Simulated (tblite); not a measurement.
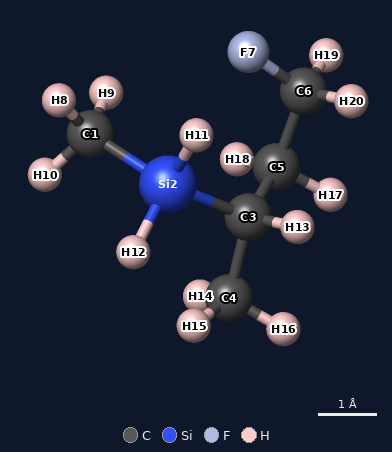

Starting structure of C₅H₁₃FSi. A ball-and-stick model, seen at a tilt.

All numbers below come from GFN2-xTB geometry optimisation, gas phase in tblite.

```xyz
20

C    -1.9931   -1.2615   -0.0222
Si   -1.0006   -0.0819   -1.0152
C     0.3824    0.7722   -0.1653
C    -0.1837    2.0669    0.4538
C     1.2069    0.0045    0.7956
C     1.8726   -1.1667    0.0968
F     0.9967   -2.0424   -0.4495
H    -2.5092   -1.9448   -0.7486
H    -1.4551   -1.9201    0.6691
H    -2.8606   -0.7540    0.5201
H    -0.4898   -0.7864   -2.2187
H    -1.9401    0.9515   -1.5065
H     1.0728    1.1487   -0.9559
H    -0.5265    1.9087    1.4910
H    -1.0021    2.4171   -0.2289
H     0.6227    2.8118    0.3969
H     2.0671    0.6875    1.0708
H     0.6892   -0.2952    1.7219
H     2.5126   -1.7082    0.8319
H     2.5328   -0.7968   -0.7400
```

> Where does the relaxation end?

The largest moves after the best rigid fit, 0.60 Å, are those of H10 and H16. Largest moves by element: H 0.60 Å, F 0.27 Å, Si 0.19 Å, C 0.13 Å. Near-neighbour distances that change, for instance: Si2–C3 1.834 → 1.921 Å, C1–Si2 1.834 → 1.896 Å, C1–H10 1.142 → 1.087 Å, C3–C5 1.481 → 1.530 Å. Among the angles between lasting bonds that change: C1–Si2–C3 117.2° → 110.4°, Si2–C1–H9 117.5° → 111.2°, C3–C5–H18 115.1° → 109.8°. Among other motions, groups turn about C1–Si2 by about 30°, C3–C4 by about 25°. The energy falls by 62.6 kJ/mol in 91 geometry steps. Cost: 0.65 s on 1 thread of Arm Neoverse V1 (shared host).

The structure at the end:

```xyz
20

C    -2.0254   -1.1589    0.0550
Si   -0.9862   -0.1708   -1.1847
C     0.3708    0.8338   -0.2690
C    -0.2446    2.0189    0.4736
C     1.2030    0.0107    0.7159
C     1.9741   -1.1255    0.0666
F     1.1339   -2.1661   -0.2594
H    -2.8725   -1.6202   -0.4430
H    -1.4424   -1.9535    0.5102
H    -2.4160   -0.5283    0.8493
H    -0.3865   -1.0415   -2.1980
H    -1.8345    0.8192   -1.8688
H     1.0585    1.2368   -1.0209
H    -0.9289    1.6746    1.2461
H    -0.7972    2.6569   -0.2114
H     0.5279    2.6202    0.9534
H     1.9309    0.6616    1.2102
H     0.5543   -0.4077    1.4881
H     2.7232   -1.5426    0.7486
H     2.4529   -0.8066   -0.8648
```

After the run, drawn alike:

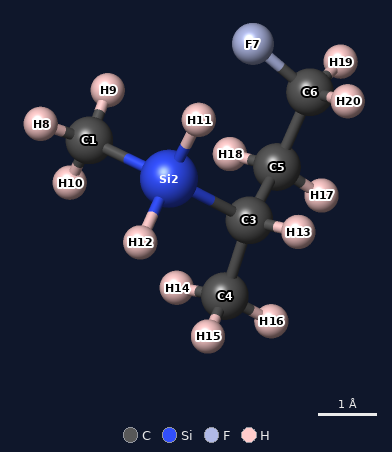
